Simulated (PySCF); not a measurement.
ZrO (triplet)

```xyz
2

Zr    0.0000    0.0000   -0.2599
O     0.0000    0.0000    1.4611
```

Core potentials replace the inner electrons of Zr.

The calculation used PBE0/def2-TZVPP, non-relativistic Hamiltonian with scalar-relativistic core potentials where named, at a bond length of 1.721 Å (PySCF 2.14.0).

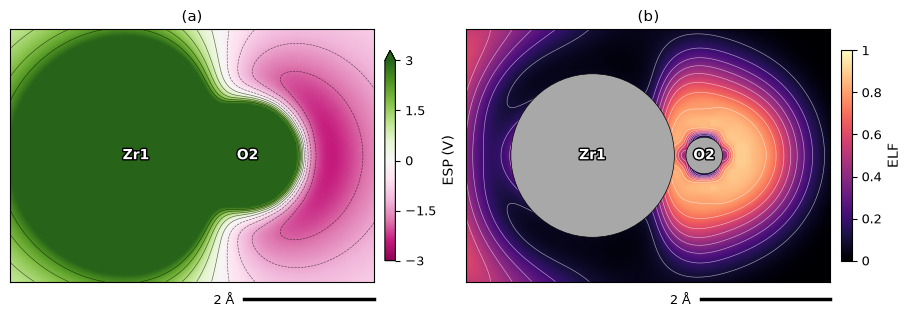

Figure 1. (a) molecular electrostatic potential; (b) ELF on a plane that holds the molecular axis. Grey discs cover the atomic cores in the ELF map.

> Interpret the plot.

The plane passes through Zr and O nuclei.
Zr–O (1.72 Å): the ELF peaks at about 0.80 in the valence shell of O, 0.5 Å from its nucleus, and drops to about 0.45 between the two atoms.
In this plane, outside the dense part of the molecule, the potential is most negative (−2.4 V) near O2.

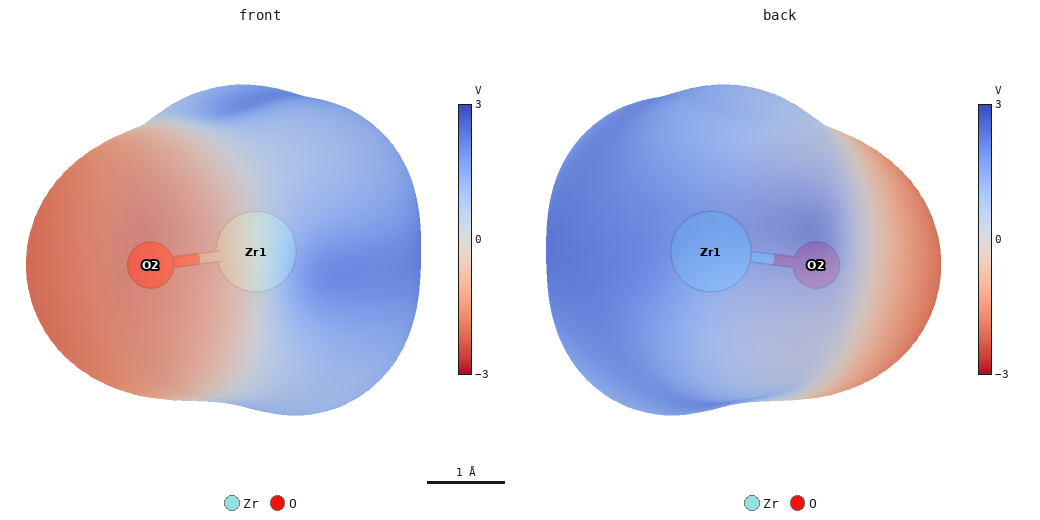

Figure 2. The molecular electrostatic potential painted on the density surface at 0.002 e/bohr³, seen from the front and from behind; the colour scale runs from red (negative) to blue (positive).

> Where is the surface potential most negative and most positive?

The most negative region (about −2.1 V) lies over O2, the most positive (about +2.3 V) over Zr1. O2 is a likely acceptor of a hydrogen bond.
